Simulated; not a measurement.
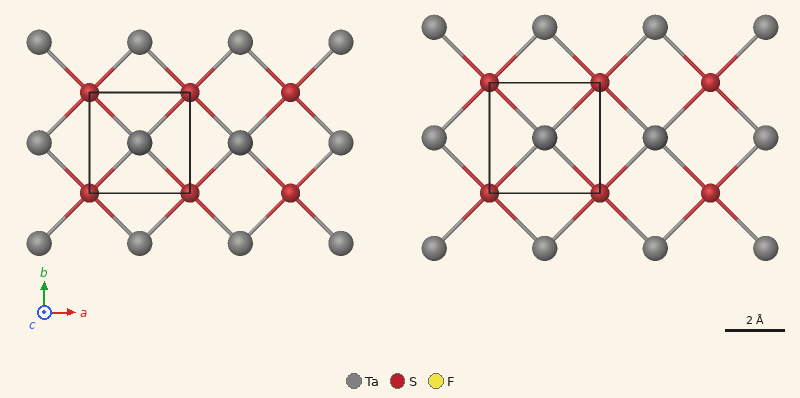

Two geometries of solid TaSF (a generated structure, set up in P4/mmm) (coarse preliminary run), drawn at one scale. One is the start of a relaxation, the other its converged end. A ball-and-stick model of the cell of the calculation, repeated 2 × 1 × 1 with one cell outlined, seen along the c axis.

These are results of an electronic-structure code, DFT PBE, scalar-relativistic, plane waves, PAW, not measurements. Set-up: plane-wave cutoff 420 eV; k-point mesh 4 × 4 × 4; occupations gaussian; smearing width 0.1 eV; collinear spin; cell and atoms relaxed; force threshold 0.04 eV/Å; at most 70 steps.

> Which of the two is the end point?

The left one is the relaxed one. After 4 accepted moves (5 points after the start) the energy has fallen by 364 meV per atom. All forces vanish by symmetry, so only the cell relaxes. The pressure goes from −18.82 to −0.28 GPa. At 1 point the geometry stayed and the basis and grid were re-selected for the new cell (energy shift of 1.8 meV per atom at most each time). The atoms keep their places relative to the cell (all moves are under 0.005 Å). Cell: a = b 3.792 → 3.450 Å (−9.0 %), c 4.436 → 4.193 Å (−5.5 %). Volume −21.7 %. Some distances before and after: S–Ta 2.681 → 2.440 Å, F–Ta 2.218 → 2.096 Å. The space group stays P4/mmm (No. 123). The program noted that the starting moments weren't kept. The run may lie on a higher electronic state than the lowest, so the end point isn't shown to be the ground-state structure.

Limits of the set-up: the k-point mesh is coarse for a cell with partly filled bands.

Run time: the PBE cell relaxation behind this (3 atoms in its input) took 29 s on one thread of Arm Neoverse V1, with a peak memory of 0.33 GiB. The command was `dft run input.yaml --threads 1 --pin off --max-ram 2048MiB --backend cpu --events-out ev --progress --plain --runs-dir out`. The host was shared with other jobs. The program was a development build.
